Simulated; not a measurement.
## Electronic structure of C2H3BF2 in real space

```csv
atom,x (Å),y (Å),z (Å)
B,-0.1427,-0.7833,-0.0823
H,-0.8444,-0.5401,0.9388
F,-0.9402,-1.1573,-1.1296
F,0.8818,-1.6329,0.2357
C,0.5702,0.7720,-0.4920
C,-0.1267,0.9651,0.5052
H,1.2323,0.9578,-1.3109
H,-0.6301,1.4187,1.3351
```

A transition-state structure; geometry: PBE0-D4/def2-TZVP.

All numbers below come from RKS PBE0-D4/def2-TZVPP.

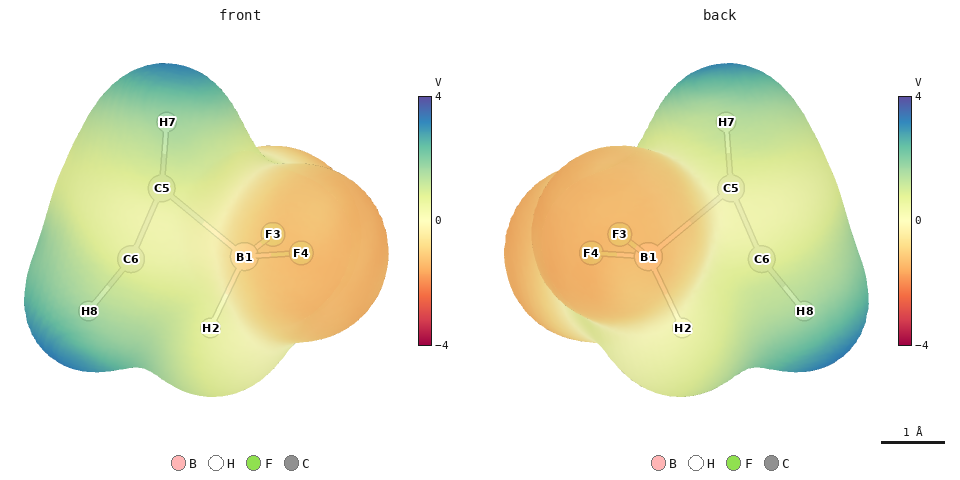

Figure 1. The molecular electrostatic potential painted on the density surface at 0.004 e/bohr³, seen from the front and from behind; red is negative and blue positive.

Question: Describe the electrostatic potential map.

Answer: The most negative region (about −1.5 V) lies over F3 and F4, the most positive (about +3.2 V) over H8.

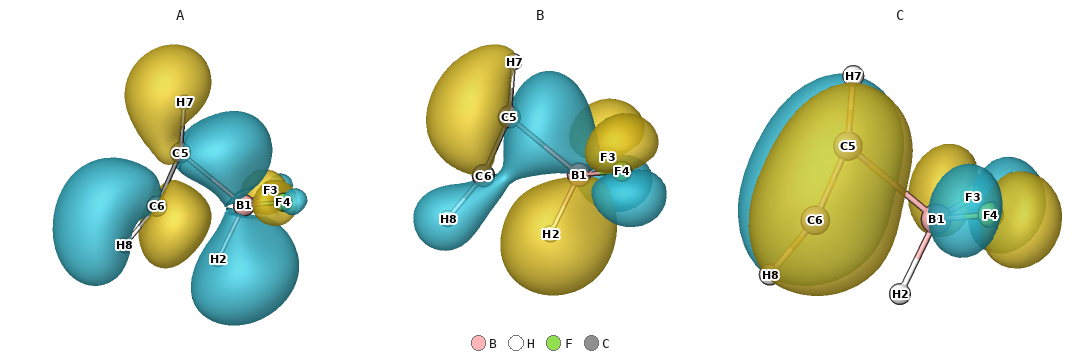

Figure 2. Three frontier orbitals at ±0.08 Å⁻³ᐟ² (yellow and cyan are the two phases), in no order.

Question: Order the three orbitals by energy and name them.

Answer: C is the HOMO−1 (−9.76 eV). By Hirshfeld shares it lies mainly on C6 (about 35 %), C5 (about 30 %), F4 (about 10 %) and F3 (about 10 %); π-bonding across C6–C5. B is the HOMO (−8.11 eV). It lies mainly on C5 (about 25 %), H2 (about 20 %), B1 (about 15 %), F3 (about 15 %), F4 (about 15 %) and C6 (about 10 %). A is the LUMO (−1.19 eV). Its weight (Hirshfeld) is mainly on C6 (about 35 %), C5 (about 15 %), B1 (about 15 %), H2 (about 10 %), H8 (about 10 %) and H7 (about 5 %).

Question: What is the HOMO–LUMO gap?

Answer: 6.92 eV between the orbital energies.

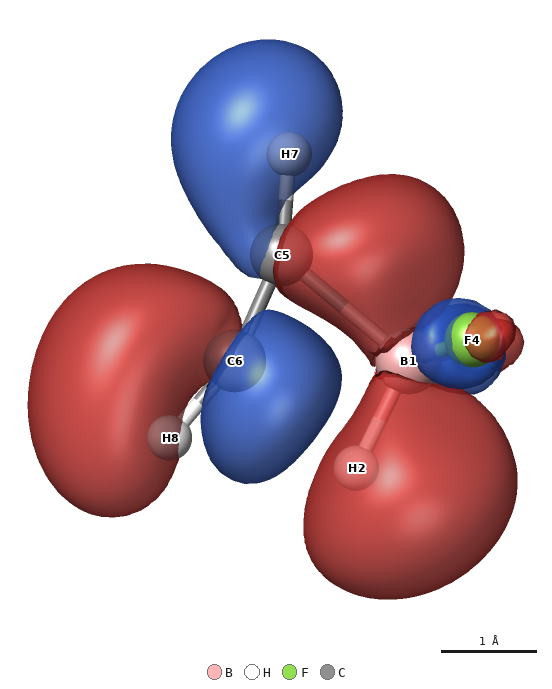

Figure 3. The LUMO at ±0.08 Å⁻³ᐟ² (blue and red are the two phases), seen across its widest extent.

Question: Where does this orbital lie, and at what energy?

Answer: Its weight (Hirshfeld) is mainly on C6 (about 35 %), C5 (about 15 %), B1 (about 15 %), H2 (about 10 %), H8 (about 10 %) and H7 (about 5 %). Its energy is −1.19 eV.

Time and hardware: a run of the PBE0-D4/def2-TZVPP calculation behind this (8 atoms in its input) took 1.5 s (wall time) on 4 threads of Arm Neoverse V2. Command: `dft run in.yaml --threads 4 --pin off --events-out ev --progress --plain --max-ram 9574MiB`. The host was shared, so the time is rough. The program was a development build.
